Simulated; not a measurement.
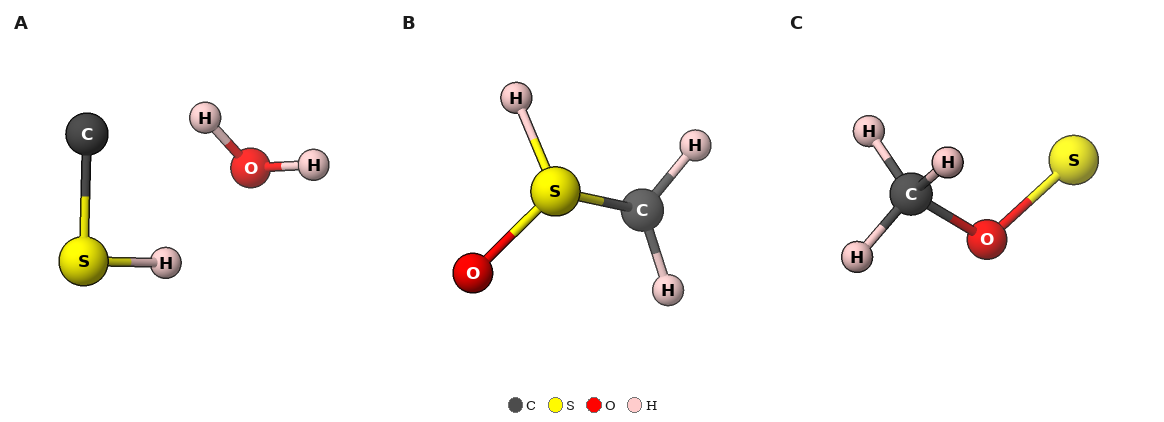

3 stationary structures of one formula. State: neutral, doublet. Geometries: PBE-D4/def2-SVP. Electronic energies: PBE-D4/def2-SVP, without zero-point energy. No frequency run is at hand to confirm each as a minimum.

> Which is lowest in energy, and by how much?

C is lowest; B lies 39.3 kcal/mol above it (C1), A lies 54.6 kcal/mol above it (C1).

Cost: 3 timed runs behind this (inputs of 6 atoms) needed 6.5 to 18 s of wall time each, on 2 threads of Intel Xeon 6975P-C. The hosts were shared, and the program was a development build.
